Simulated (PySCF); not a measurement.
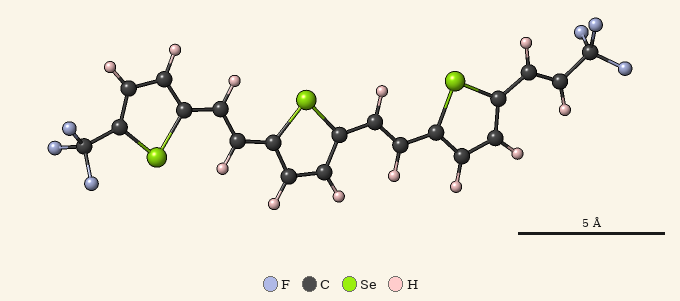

Figure 1. The input geometry (ball-and-stick view, seen at a tilt).

**Run report: C20H12F6Se3, NMR shielding calculation**

System: C20H12F6Se3.
Method: GIAO KT3/pcSseg-1 NMR shielding, non-relativistic, gas phase (PySCF 2.14.0).

The geometry comes from this level: GFN2-xTB. Figures and captions count atoms from 1; the log counts them from 0 in places.

Input file:
```
{"job": {"kind": "nmr", "xc": "KT3", "basis": "pcSseg-1", "pop": false}, "charge": 0, "multiplicity": 1}
F     -9.873067     0.822795     3.227849
C     -9.711184     1.009742     1.897712
F     -9.545699     2.332400     1.732360
F    -10.891592     0.696493     1.338409
C     -8.596663     0.197650     1.337112
C     -7.333677     0.643088     1.315735
C     -6.210299    -0.085261     0.817401
C     -6.189053    -1.326695     0.216995
C     -4.929396    -1.785211    -0.165882
C     -3.868550    -0.940812     0.109323
C     -2.508354    -1.215148    -0.196825
C     -1.466096    -0.397136     0.081665
C     -0.108828    -0.668333    -0.241275
C      0.411887    -1.776188    -0.885315
C      1.790393    -1.768697    -1.079829
C      2.464736    -0.658453    -0.602307
C      3.866585    -0.466751    -0.698692
C      4.586764     0.576030    -0.232090
C      6.002922     0.673427    -0.373595
C      6.819212     1.674484     0.103673
C      8.191047     1.519631    -0.165082
C      8.495309     0.392007    -0.872229
C      9.834048    -0.081305    -1.286164
F     10.698056     0.913189    -1.533851
F     10.424786    -0.866296    -0.360177
F      9.761288    -0.830178    -2.404193
Se     7.010129    -0.640589    -1.284611
Se     1.262920     0.550697     0.193444
Se    -4.476793     0.631554     0.940271
H     -8.892481    -0.776429     0.985961
H     -7.125691     1.634885     1.701506
H     -7.084687    -1.899246     0.049209
H     -4.779906    -2.737595    -0.646148
H     -2.330738    -2.159637    -0.693883
H     -1.671973     0.544163     0.587294
H     -0.209811    -2.590684    -1.215069
H      2.310553    -2.574184    -1.571922
H      4.403959    -1.266525    -1.205983
H      4.086487     1.389026     0.284232
H      6.433148     2.518948     0.649129
H      8.940235     2.227142     0.148758
```

The first line tells a small driver script what to run in PySCF; the rest is the geometry in Å.

Launch command:
```bash
OMP_NUM_THREADS=2 python <driver script> task.json out
```

What the program printed:
```
start: PBE on a coarse grid of 174823 points
cycle   1  E = -8569.0747815335  dE =  2.023e+00  |g| = 2.004e+00  |ddm| = 7.745e+00
cycle   2  E = -8567.5872707598  dE =  1.488e+00  |g| = 3.273e+00  |ddm| = 3.826e+00
cycle   3  E = -8569.3933402765  dE = -1.806e+00  |g| = 7.795e-01  |ddm| = 3.505e+00
cycle   4  E = -8569.5178093639  dE = -1.245e-01  |g| = 4.700e-01  |ddm| = 1.452e+00
cycle   5  E = -8569.5763624266  dE = -5.855e-02  |g| = 1.688e-01  |ddm| = 6.424e-01
cycle   6  E = -8569.5820949110  dE = -5.732e-03  |g| = 1.079e-01  |ddm| = 3.159e-01
cycle   7  E = -8569.5854395832  dE = -3.345e-03  |g| = 2.429e-02  |ddm| = 1.284e-01
cycle   8  E = -8569.5855349806  dE = -9.540e-05  |g| = 1.686e-02  |ddm| = 4.415e-02
cycle   9  E = -8569.5856091043  dE = -7.412e-05  |g| = 4.339e-03  |ddm| = 2.081e-02
final grid: 365959 points
cycle  10  E = -8618.1690141481  dE = -5.667e-02  |g| = 8.343e-01  |ddm| = 1.103e+00
cycle  11  E = -8618.1174016861  dE =  5.161e-02  |g| = 9.816e-01  |ddm| = 1.100e+00
cycle  12  E = -8618.2019857435  dE = -8.458e-02  |g| = 2.278e-01  |ddm| = 8.763e-01
cycle  13  E = -8618.2147829009  dE = -1.280e-02  |g| = 6.787e-02  |ddm| = 3.297e-01
cycle  14  E = -8618.2161381047  dE = -1.355e-03  |g| = 1.743e-02  |ddm| = 9.957e-02
cycle  15  E = -8618.2161774999  dE = -3.940e-05  |g| = 1.336e-02  |ddm| = 3.835e-02
cycle  16  E = -8618.2162380126  dE = -6.051e-05  |g| = 2.903e-03  |ddm| = 1.902e-02
cycle  17  E = -8618.2162395298  dE = -1.517e-06  |g| = 1.254e-03  |ddm| = 4.683e-03
cycle  18  E = -8618.2162388540  dE =  6.758e-07  |g| = 5.130e-04  |ddm| = 2.040e-03
cycle  19  E = -8618.2162376894  dE =  1.165e-06  |g| = 1.721e-04  |ddm| = 7.789e-04
cycle  20  E = -8618.2162347828  dE =  2.907e-06  |g| = 9.882e-05  |ddm| = 3.078e-04
converged SCF energy = -8618.2162347828

GIAO shielding tensors (ppm)
atom      isotropic    diamagn.    paramagn.     s11        s22        s33       span
  0 F      220.100     464.573    -244.473    137.815    202.673    319.813    181.998
  1 C       53.398     257.019    -203.621     49.298     54.152     56.745      7.447
  2 F      246.787     484.538    -237.751    167.883    232.936    339.541    171.657
  3 F      240.760     452.171    -211.410    166.555    221.057    334.668    168.113
  4 C       75.560     248.123    -172.563     -1.967     89.366    139.280    141.247
  5 C       58.755     244.965    -186.210    -37.054     59.817    153.501    190.555
  6 C       42.424     271.239    -228.814    -12.436     27.619    112.090    124.526
  7 C       64.383     250.810    -186.427     -1.440     46.812    147.778    149.218
  8 C       59.059     250.643    -191.584     -1.786     48.385    130.578    132.364
  9 C       31.817     255.602    -223.784    -15.561      5.429    105.585    121.146
 10 C       66.957     257.022    -190.065     -7.903     64.701    144.072    151.974
 11 C       65.878     253.165    -187.287    -15.255     76.677    136.213    151.468
 12 C       37.683     261.510    -223.826    -14.882     19.161    108.771    123.653
 13 C       67.004     251.488    -184.485      2.562     50.972    147.477    144.915
 14 C       57.665     250.209    -192.544     -3.110     46.826    129.281    132.391
 15 C       36.469     263.978    -227.509     -9.439     10.892    107.955    117.394
 16 C       61.665     246.991    -185.326    -15.722     72.994    127.723    143.445
 17 C       66.549     263.776    -197.226     -6.644     70.579    135.714    142.358
 18 C       29.689     253.283    -223.593    -18.408      5.506    101.970    120.378
 19 C       63.598     247.390    -183.792      4.987     51.304    134.502    129.515
 20 C       60.874     248.135    -187.261     -4.665     43.088    144.201    148.866
 21 C       52.232     274.357    -222.125     -8.109     54.434    110.372    118.481
 22 C       54.761     254.065    -199.304     49.687     54.288     60.306     10.619
 23 F      242.691     457.413    -214.722    168.532    222.340    337.202    168.671
 24 F      213.808     464.388    -250.580    131.244    198.063    312.118    180.873
 25 F      226.411     481.850    -255.439    160.386    186.384    332.462    172.076
 26 Se    1198.083    3006.778   -1808.695    829.227   1347.153   1417.868    588.641
 27 Se    1196.632    3006.974   -1810.342    840.915   1363.352   1385.631    544.716
 28 Se    1192.238    3008.497   -1816.258    835.892   1345.183   1395.640    559.747
 29 H       25.689      30.491      -4.802     21.999     24.648     30.419      8.419
 30 H       24.920      36.830     -11.910     20.121     21.723     32.915     12.794
 31 H       24.329      35.649     -11.319     20.500     25.801     26.686      6.186
 32 H       24.833      33.523      -8.689     21.512     25.348     27.641      6.129
 33 H       24.492      38.630     -14.139     19.967     23.655     29.853      9.886
 34 H       25.025      36.313     -11.288     18.131     21.851     35.093     16.962
 35 H       24.379      36.395     -12.016     20.039     25.948     27.151      7.112
 36 H       24.842      35.013     -10.171     21.334     25.769     27.422      6.088
 37 H       24.603      33.021      -8.418     18.711     22.121     32.976     14.266
 38 H       24.924      40.082     -15.158     19.992     23.278     31.500     11.507
 39 H       24.998      33.193      -8.195     21.520     25.661     27.812      6.292
 40 H       24.605      29.383      -4.778     21.158     24.479     28.177      7.019
```

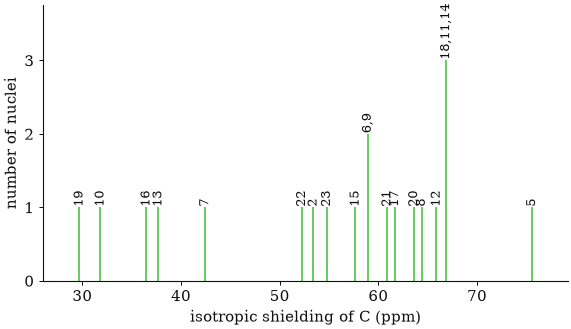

Figure 2. Isotropic shieldings of the carbon nuclei in this fixed geometry, labelled by atom number; shielding grows to the right, so chemical shift grows to the left. The least shielded is C19 (29.7 ppm), the most shielded C5 (75.6 ppm).

Key numbers:

- outcome: converged
- total energy: −8618.216235 hartree
- HOMO: −4.94 eV
- LUMO: −3.52 eV
- dipole moment: 1.36 D
- isotropic shielding, F: 213.8 to 246.8 ppm
- isotropic shielding, C: 29.7 to 75.6 ppm
- isotropic shielding, Se: 1192.2 to 1198.1 ppm
- isotropic shielding, H: 24.3 to 25.7 ppm
- hardware: 2 CPU threads, shared host
- wall time: 44 s (CPU time 79 s)
- peak memory: 1.2 GiB

Spin–orbit coupling is left out, which matters for the heavy atoms.

Hardware: 2 threads of Arm Neoverse V1. The machine was shared with other jobs.
